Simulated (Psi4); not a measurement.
Run report: PH₃, geometry relaxation (part 1 of 4)

System: PH₃.
Method: B3LYP/6-31G*, RKS (Psi4 1.11).

The geometry comes from this level: UFF from SMILES.

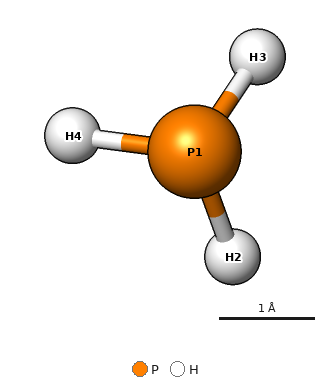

*The input geometry (ball-and-stick view, seen at a tilt; atoms are numbered from 1 in the order of the input).*

Bond lengths as drawn: H–P 1.45 Å.

## The input (h3p.py)
```python
import psi4
from rdkit import Chem
from rdkit.Chem import AllChem

psi4.set_memory('1600 MB')
psi4.set_num_threads(1)
psi4.set_output_file('psi4.out', False)

rd = Chem.AddHs(Chem.MolFromSmiles('P'))
AllChem.EmbedMolecule(rd, randomSeed=429)
AllChem.UFFOptimizeMolecule(rd, maxIters=2000)
atoms = '\n'.join(Chem.MolToXYZBlock(rd).splitlines()[2:])
mol = psi4.geometry('0 1\n' + atoms + '')

psi4.set_options({
    'basis': '6-31G*',
    'reference': 'rks',
    'geom_maxiter': 60,
})

E = psi4.optimize('B3LYP', molecule=mol)
print(f'B3LYP energy: {E:.10f} Eh')
mol.save_xyz_file('final.xyz', False)
for k, v in sorted(psi4.core.scalar_variables().items()):
    print(f'{k:45s} {v:18.10f}')
```

Command:
```bash
python h3p.py
```

## The program's output
```
Psi4 1.11 release

gradient() will perform analytic gradient computation.

   => Loading Basis Set <=

    Name: 6-31G*
    Role: ORBITAL
    Keyword: BASIS

         ---------------------------------------------------------
                                   SCF
                              RKS Reference
                        1 Threads,   1525 MiB Core
         ---------------------------------------------------------

  ==> Geometry <==

    Molecular point group: c1
    Full point group: C1

    Geometry (in Angstrom), charge = 0, multiplicity = 1:

       Center              X                  Y                   Z               Mass
    ------------   -----------------  -----------------  -----------------  -----------------
         P           -0.001215980430    -0.003391666131     0.069379689006    30.973761998420
         H           -0.619094980430    -1.012874666131    -0.773039310994     1.007825032230
         H            1.236912019570     0.011404333869    -0.690437310994     1.007825032230
         H           -0.580445980430     1.105707333869    -0.668788310994     1.007825032230

  Running in c1 symmetry.

  Rotational constants: A =      4.26887  B =      4.26885  C =      3.71644 [cm^-1]
  Rotational constants: A = 127977.52064  B = 127977.02306  C = 111415.96409 [MHz]
  Nuclear repulsion =   17.139890706413691

  Charge       = 0
  Multiplicity = 1
  Electrons    = 18
  Nalpha       = 9
  Nbeta        = 9

  ==> Algorithm <==

  SCF Algorithm Type is DF.
  DIIS enabled.
  MOM disabled.
  Fractional occupation disabled.
  Guess Type is SAD.
  Energy threshold   = 1.00e-08
  Density threshold  = 1.00e-08
  Integral threshold = 1.00e-12

  ==> Primary Basis <==

  Basis Set: 6-31G*
    Blend: 6-31G*
    Number of shells: 14
    Number of basis functions: 25
    Number of Cartesian functions: 25
    Spherical Harmonics?: false
    Max angular momentum: 2

  ==> DFT Potential <==

   => LibXC <=

    Version 7.1.2

   => Composite Functional: B3LYP <=

    B3LYP Hyb-GGA Exchange-Correlation Functional

    Deriv               =              1
    GGA                 =           TRUE
    Meta                =          FALSE

    Exchange Hybrid     =           TRUE
    MP2 Hybrid          =          FALSE

   => Exchange Functionals <=

    0.0800   Slater exchange
    0.7200         Becke 88

   => Exact (HF) Exchange <=

    0.2000               HF

   => Correlation Functionals <=

    0.1900   Vosko, Wilk & Nusair (VWN5_RPA)
    0.8100   Lee, Yang & Parr

   => LibXC Density Thresholds  <==

    XC_HYB_GGA_XC_B3LYP:  1.00E-15

   => Molecular Quadrature <=

    Radial Scheme          =       TREUTLER
    Pruning Scheme         =           NONE
    Nuclear Scheme         =       TREUTLER

    Blocking Scheme        =         OCTREE
    BS radius alpha        =              1
    Pruning alpha          =              1
    Radial Points          =             75
    Spherical Points       =            302
    Total Points           =          87450
    Total Blocks           =            715
    Max Points             =            255
    Max Functions          =             25
    Weights Tolerance      =       1.00E-15

   => Loading Basis Set <=

    Name: (6-31G* AUX)
    Role: JKFIT
    Keyword: DF_BASIS_SCF

  ==> Integral Setup <==

  DFHelper Memory: AOs need 0.001 GiB; user supplied 1.057 GiB.
  SCF_SUBTYPE=INCORE selected. In-core MEM_DF algorithm will be used.
  Using in-core AOs.

  ==> MemDFJK: Density-Fitted J/K Matrices <==

    J tasked:                   Yes
    K tasked:                   Yes
    wK tasked:                   No
    Memory [MiB]:              1082
    Algorithm:                 Core
    Schwarz Cutoff:           1E-12
    Mask sparsity (%):       0.0000
    Fitting Condition:        1E-10

   => Auxiliary Basis Set <=

  Basis Set: (6-31G* AUX)
    Blend: CC-PVDZ-JKFIT
    Number of shells: 63
    Number of basis functions: 205
    Number of Cartesian functions: 205
    Spherical Harmonics?: false
    Max angular momentum: 3

  Cached 100.0% of DFT collocation blocks in 0.061 [GiB].

  Minimum eigenvalue in the overlap matrix is 1.1769651439E-02.
  Reciprocal condition number of the overlap matrix is 2.4831149125E-03.
    Using symmetric orthogonalization.

  ==> Pre-Iterations <==

  SCF Guess: Superposition of Atomic Densities via on-the-fly atomic UHF (no occupation information).

   -------------------------
    Irrep   Nso     Nmo
   -------------------------
     A         25      25
   -------------------------
    Total      25      25
   -------------------------

  ==> Iterations <==

                           Total Energy        Delta E     RMS |[F,P]|

   @DF-RKS iter SAD:  -342.83832027802782   -3.42838e+02   0.00000e+00
   @DF-RKS iter   1:  -343.10167695328363   -2.63357e-01   9.06121e-03 DIIS/ADIIS
   @DF-RKS iter   2:  -343.11204715275397   -1.03702e-02   7.88477e-03 DIIS/ADIIS
   @DF-RKS iter   3:  -343.13935086890422   -2.73037e-02   2.70732e-04 DIIS/ADIIS
   @DF-RKS iter   4:  -343.13939032646135   -3.94576e-05   7.18005e-05 DIIS
   @DF-RKS iter   5:  -343.13939266229528   -2.33583e-06   4.79662e-06 DIIS
   @DF-RKS iter   6:  -343.13939267250100   -1.02057e-08   1.98052e-07 DIIS
   @DF-RKS iter   7:  -343.13939267251931   -1.83036e-11   8.56382e-09 DIIS
  Energy and wave function converged.

  ==> Post-Iterations <==

   Electrons on quadrature grid:
      Ntotal   =   17.9999959842 ; deviation = -4.016e-06

    Orbital Energies [Eh]
    ---------------------

    Doubly Occupied:

       1A    -77.085778     2A     -6.559475     3A     -4.721276
       4A     -4.721276     5A     -4.716989     6A     -0.642949
       7A     -0.384845     8A     -0.384843     9A     -0.275832

    Virtual:

      10A      0.027376    11A      0.027377    12A      0.102940
      13A      0.281726    14A      0.281726    15A      0.303434
      16A      0.384692    17A      0.664407    18A      0.664408
      19A      0.681047    20A      0.681047    21A      0.687161
      22A      0.907962    23A      1.116043    24A      1.116044
      25A      3.400016

    Final Occupation by Irrep:
              A
    DOCC [     9 ]
    NA   [     9 ]
    NB   [     9 ]

  @DF-RKS Final Energy:  -343.13939267251931

   => Energetics <=

    Nuclear Repulsion Energy =             17.1398907064136914
    One-Electron Energy =                -507.6216616065597691
    Two-Electron Energy =                 166.9318928443719585
    DFT Exchange-Correlation Energy =     -19.5895146167451593
    Empirical Dispersion Energy =           0.0000000000000000
    VV10 Nonlocal Energy =                  0.0000000000000000
    Total Energy =                       -343.1393926725192500

Computation Completed

Properties will be evaluated at   0.000000,   0.000000,   0.000000 [a0]

Properties computed using the SCF density matrix

 Multipole Moments:

 ------------------------------------------------------------------------------------
     Multipole            Electronic (a.u.)      Nuclear  (a.u.)        Total (a.u.)
 ------------------------------------------------------------------------------------

 L = 1.  Multiply by 2.5417464519 to convert [e a0] to [Debye]
 Dipole X            :         -0.0298482            0.0361530            0.0063048
 Dipole Y            :         -0.0832639            0.1008396            0.0175757
 Dipole Z            :          1.7031845           -2.0627676           -0.3595831
 Magnitude           :                                                    0.3600676

 ------------------------------------------------------------------------------------

	total time  =          1 seconds =       0.02 minutes

         ------------------------------------------------------------
                                   SCF GRAD
         ------------------------------------------------------------

  ==> Geometry <==

    Molecular point group: c1
    Full point group: C1

    Geometry (in Angstrom), charge = 0, multiplicity = 1:

       Center              X                  Y                   Z               Mass
    ------------   -----------------  -----------------  -----------------  -----------------
         P           -0.001215980430    -0.003391666131     0.069379689006    30.973761998420
         H           -0.619094980430    -1.012874666131    -0.773039310994     1.007825032230
         H            1.236912019570     0.011404333869    -0.690437310994     1.007825032230
         H           -0.580445980430     1.105707333869    -0.668788310994     1.007825032230

  Nuclear repulsion =   17.139890706413691

  ==> Basis Set <==

  Basis Set: 6-31G*
    Blend: 6-31G*
    Number of shells: 14
    Number of basis functions: 25
    Number of Cartesian functions: 25
    Spherical Harmonics?: false
    Max angular momentum: 2

  ==> DFJKGrad: Density-Fitted SCF Gradients <==

    Gradient:                    1
    J tasked:                  Yes
    K tasked:                  Yes
    wK tasked:                  No
    Integrals threads:           1
    Memory [MiB]:             1144
    Schwarz Cutoff:          1E-12
    Fitting Condition:       1E-10

   => Auxiliary Basis Set <=

  Basis Set: (6-31G* AUX)
    Blend: CC-PVDZ-JKFIT
    Number of shells: 63
    Number of basis functions: 205
    Number of Cartesian functions: 205
    Spherical Harmonics?: false
    Max angular momentum: 3

   => Molecular Quadrature <=

    Radial Scheme          =       TREUTLER
    Pruning Scheme         =           NONE
    Nuclear Scheme         =       TREUTLER

    Blocking Scheme        =         OCTREE
    BS radius alpha        =              1
    Pruning alpha          =              1
    Radial Points          =             75
    Spherical Points       =            302
    Total Points           =          87450
    Total Blocks           =            715
    Max Points             =            255
    Max Functions          =             25
    Weights Tolerance      =       1.00E-15

  -Total Gradient:
     Atom            X                  Y                   Z
    ------   -----------------  -----------------  -----------------
       1       -0.000259784385    -0.000721402657     0.014758771029
       2       -0.004947178244    -0.008112953417    -0.005415274420
       3        0.009847383734     0.000054566932    -0.004758744660
       4       -0.004638194184     0.008779269053    -0.004584304476

	total time  =          0 seconds =       0.00 minutes

    			-----------------------------------------

    			 OPTKING 3.0: for geometry optimizations

    			        with contributions from

    			-----------------------------------------

	                            ===> Fragment 1 <==

	 Z (Atomic Numbers)          Masses                          Geom
	      15.000000            30.973762         -0.00229787 -0.00640932  0.13110861
	       1.000000             1.007825         -1.16991996 -1.91405572 -1.46083258
	       1.000000             1.007825          2.33742496  0.02155107 -1.30473742
	       1.000000             1.007825         -1.09688393  2.08948404 -1.26382674

	 - Coordinate -           - BOHR/RAD -       - ANG/DEG -
	 R(1,2)           =         2.745311           1.452756
	 R(1,3)           =         2.745312           1.452757
	 R(1,4)           =         2.745311           1.452756
	 B(2,1,3)         =         1.637116          93.799842
	 B(2,1,4)         =         1.637121          93.800128
	 B(3,1,4)         =         1.637122          93.800189
	 O(2,1,3,4)       =        -1.473649         -84.433877
	 O(3,1,2,4)       =         1.473648          84.433836
	 O(4,1,2,3)       =        -1.473645         -84.433641

	        --- Internal Coordinate Step in ANG or DEG, aJ/ANG or AJ/DEG ---
	-------------------------------------------------------------------------------
	           Coordinate      Previous         Force          Change          New
	           ----------      --------        ------          ------        ------
	               R(1,2)       1.45276       -0.08966       -0.02982       1.42293
	               R(1,3)       1.45276       -0.08965       -0.02982       1.42293
	               R(1,4)       1.45276       -0.08965       -0.02982       1.42293
	             B(2,1,3)      93.79984       -0.00005       -0.19293      93.60691
	             B(2,1,4)      93.80013       -0.00005       -0.19430      93.60583
	             B(3,1,4)      93.80019       -0.00005       -0.19263      93.60756
	           O(2,1,3,4)     -84.43388       -0.00008       -0.29353     -84.72741
	           O(3,1,2,4)      84.43384        0.00008        0.29240      84.72623
	           O(4,1,2,3)     -84.43364       -0.00008       -0.29333     -84.72697
	-------------------------------------------------------------------------------

	                                 ==> Convergence Check <==

	Measures of convergence in internal coordinates in au.

	Criteria marked as inactive (o), active & met (*), and active & unmet ( ).

	----------------------------------------------------------------------------------------------~
	   Step    Total Energy     Delta E     Max Force     RMS Force      Max Disp      RMS Disp   ~
	----------------------------------------------------------------------------------------------~
	  Convergence Criteria     1.00e-06 *    3.00e-04 *             o    1.20e-03 *             o~
	----------------------------------------------------------------------------------------------~
	     1    -343.13939267   -3.43e+02      1.09e-02      6.32e-03 o    5.64e-02      3.27e-02 o  ~
	----------------------------------------------------------------------------------------------

Next Geometry in Ang
	Fragment 1 (Ang)

	    P  -0.0010385682  -0.0029125319   0.0595882494
	    H  -0.6052150522  -0.9898970311  -0.7684015165
	    H   1.2098319163   0.0117575048  -0.6876195049
	    H  -0.5674232177   1.0818973937  -0.6664524720

    Structure for next step:
    Molecular point group: c1
    Full point group: C1

    Geometry (in Angstrom), charge = 0, multiplicity = 1:

    P           -0.001194943368    -0.003334851691     0.068218646671
    H           -0.605371427356    -0.990319350957    -0.759771119301
    H            1.209675541159     0.011335184961    -0.678989107695
    H           -0.567579592892     1.081475073913    -0.657822074751

gradient() will perform analytic gradient computation.

  ==> Geometry <==

    Molecular point group: c1
    Full point group: C1

    Geometry (in Angstrom), charge = 0, multiplicity = 1:

       Center              X                  Y                   Z               Mass
    ------------   -----------------  -----------------  -----------------  -----------------
         P           -0.001194943368    -0.003334851691     0.068218646671    30.973761998420
         H           -0.605371427356    -0.990319350957    -0.759771119301     1.007825032230
         H            1.209675541159     0.011335184961    -0.678989107695     1.007825032230
         H           -0.567579592892     1.081475073913    -0.657822074751     1.007825032230

  Running in c1 symmetry.

  Rotational constants: A =      4.44310  B =      4.44301  C =      3.88612 [cm^-1]
  Rotational constants: A = 133200.78088  B = 133198.11841  C = 116503.03852 [MHz]
  Nuclear repulsion =   17.500332763163673

  Charge       = 0
  Multiplicity = 1
  Electrons    = 18
  Nalpha       = 9
  Nbeta        = 9

  ==> Algorithm <==

  SCF Algorithm Type is DF.
  DIIS enabled.
  MOM disabled.
  Fractional occupation disabled.
  Guess Type is READ.
  Energy threshold   = 1.00e-08
  Density threshold  = 1.00e-08
  Integral threshold = 1.00e-12

   => Molecular Quadrature <=

    Radial Scheme          =       TREUTLER
    Pruning Scheme         =           NONE
    Nuclear Scheme         =       TREUTLER

    Blocking Scheme        =         OCTREE
    BS radius alpha        =              1
    Pruning alpha          =              1
    Radial Points          =             75
    Spherical Points       =            302
    Total Points           =          87366
    Total Blocks           =            703
    Max Points             =            256
    Max Functions          =             25
    Weights Tolerance      =       1.00E-15

   => Loading Basis Set <=

    Name: 6-31G*
    Role: ORBITAL
    Keyword: BASIS

  Reading orbitals from file scr/psi4.default.3798.180.npy, no projection.

   => Auxiliary Basis Set <=

  Basis Set: (6-31G* AUX)
    Blend: CC-PVDZ-JKFIT
    Number of shells: 63
    Number of basis functions: 205
    Number of Cartesian functions: 205
    Spherical Harmonics?: false
    Max angular momentum: 3

  Cached 100.0% of DFT collocation blocks in 0.061 [GiB].

  Minimum eigenvalue in the overlap matrix is 1.1644857166E-02.
  Reciprocal condition number of the overlap matrix is 2.4220764364E-03.
    Using symmetric orthogonalization.

  ==> Pre-Iterations <==

  SCF Guess: Orbitals guess was supplied from a previous computation.

   -------------------------------------------------------
    Irrep   Nso     Nmo     Nalpha   Nbeta   Ndocc  Nsocc
   -------------------------------------------------------
     A         25      25       9       9       9       0
   -------------------------------------------------------
    Total      25      25       9       9       9       0
   -------------------------------------------------------

  ==> Iterations <==

                           Total Energy        Delta E     RMS |[F,P]|
```

The Psi4 run behind this (4 atoms in its input) took 4.8 s of wall time on one thread of AMD EPYC 9R45 (Zen 5). The host was shared with other jobs.
